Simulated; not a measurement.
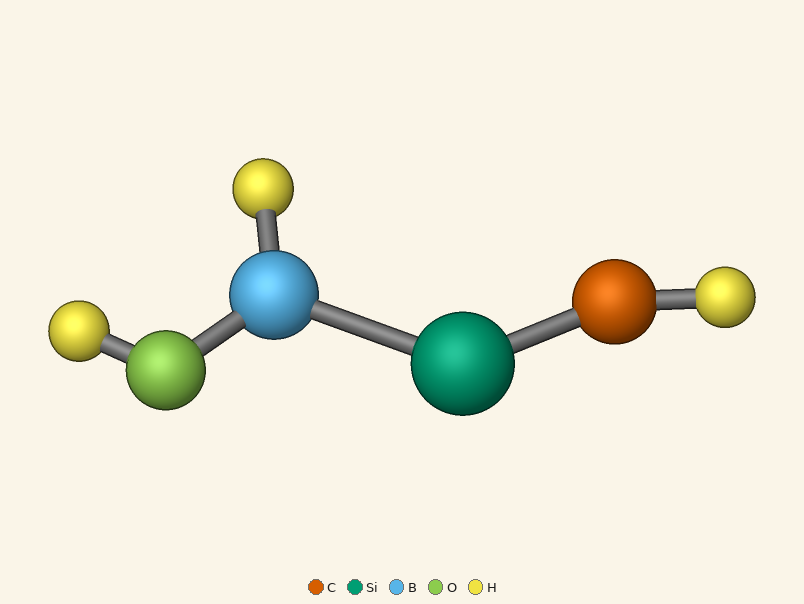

The geometry was computed by an optimisation with PBE0-D4/def2-TZVP. No frequency run is at hand to confirm it as a minimum. Level of theory: RKS PBE0-D4/def2-TZVPP.

What does the calculation give?

The species is CH₃BOSi.
- HOMO energy (Kohn–Sham orbital): −6.51 eV
- LUMO energy (Kohn–Sham orbital): −2.18 eV
- HOMO–LUMO gap: 4.33 eV
- dispersion correction: −10.3 kJ/mol

Run time: the PBE0-D4/def2-TZVPP run behind this (7 atoms in its input) took 0.8 s of wall time on 2 threads of AMD EPYC 9R45. The host was shared, so the time is rough. The program was a development build.
